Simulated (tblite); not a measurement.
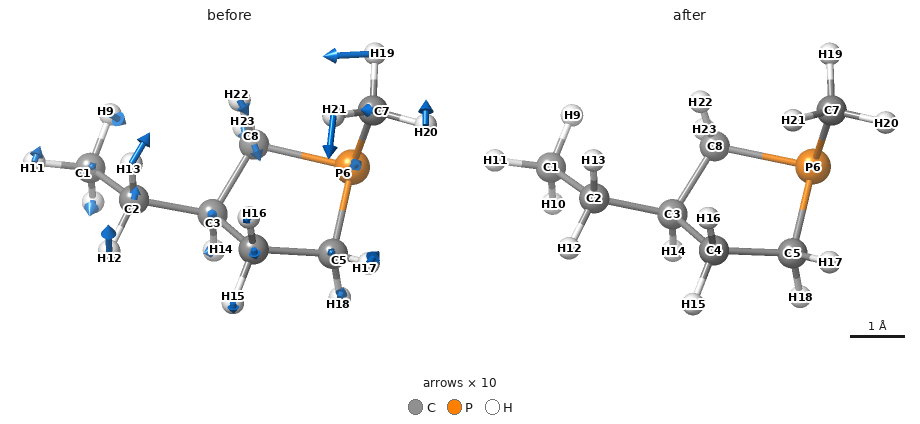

The structure of C7H15P before (left) and after (right) a relaxation, at one scale. The blue arrows give the displacements, magnified 10 times.

A ball-and-stick model, seen from a free direction.

The calculation used GFN2-xTB geometry optimisation, gas phase in tblite 0.8.0. 

### Describe what moved and what it gained.

The largest move after the best rigid fit is that of H19, 0.10 Å. By element the largest moves are H 0.10 Å, C 0.03 Å, P 0.03 Å. Among the contacts that change: P6–C7 1.839 → 1.856 Å, C4–C5 1.539 → 1.524 Å, C5–P6 1.857 → 1.870 Å, C3–C4 1.542 → 1.529 Å. Among the angles between lasting bonds that change: C3–C8–P6 105.8° → 108.0°, C5–P6–C8 93.4° → 91.2°. After 54 geometry steps the energy has fallen by 5.32 kJ/mol.

Timing: the GFN2-xTB geometry optimisation behind this (23 atoms in its input) took 0.41 s of wall time on one thread of Arm Neoverse V1, with a peak memory of 0.18 GiB. The host was shared, so the time is rough.
